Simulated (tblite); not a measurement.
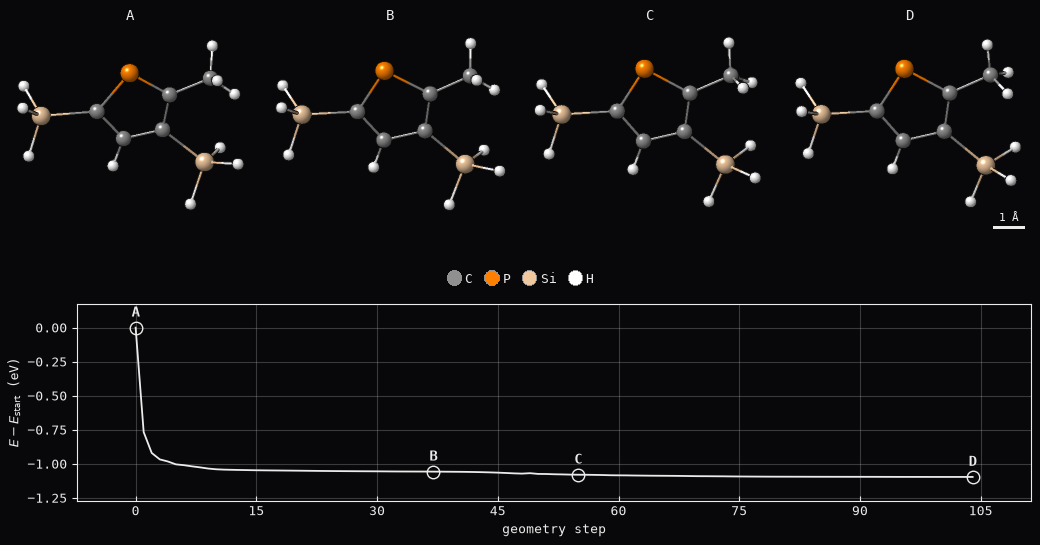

Frames of a relaxation of C5H10PSi2 (charge −1), marked on the history of the run. Style: ball-and-stick. Shown at a tilt.

These are results of GFN2-xTB geometry optimisation, gas phase in tblite, not measurements. 

### What happens along the run?

Over 104 geometry steps the energy falls by 1.096 eV. An H atom moves most after the best rigid fit: 0.94 Å. Largest moves by element: H 0.94 Å, P 0.28 Å, C 0.20 Å, Si 0.19 Å. Among the contacts that change: C–P 1.569 → 1.741 Å, C–C 1.338 → 1.404 Å, C–P 1.842 → 1.778 Å, C–C 1.364 → 1.402 Å. Bond angles that change, for instance: P–C–Si 131.1° → 124.2°, P–C–C 104.0° → 110.8°, H–Si–H 108.4° → 104.2°. Groups turn about C–C by about 50°, C–Si by about 30°. Cost: 0.94 s on 1 thread of Arm Neoverse V1 (shared host). From step 0 to 37: an H atom moves most (0.24 Å), energy −1.057 eV. From step 37 to 55: an H atom moves most (0.43 Å), energy −0.023 eV. From step 55 to 104: an H atom moves most (0.40 Å), energy −0.016 eV.

```
step  E − E(0), eV
   0        0.0000
   1       -0.7666
   2       -0.9199
   3       -0.9670
   4       -0.9823
   5       -1.0035
   6       -1.0096
   7       -1.0181
   8       -1.0256
   9       -1.0342
  10       -1.0398
  15       -1.0469
  20       -1.0499
  25       -1.0529
  30       -1.0548
  35       -1.0563
  40       -1.0581
  45       -1.0643
  50       -1.0737
  55       -1.0797
  59       -1.0835
  64       -1.0868
  69       -1.0896
  74       -1.0921
  79       -1.0939
  84       -1.0946
  89       -1.0950
  94       -1.0955
  99       -1.0958
 104       -1.0959
```
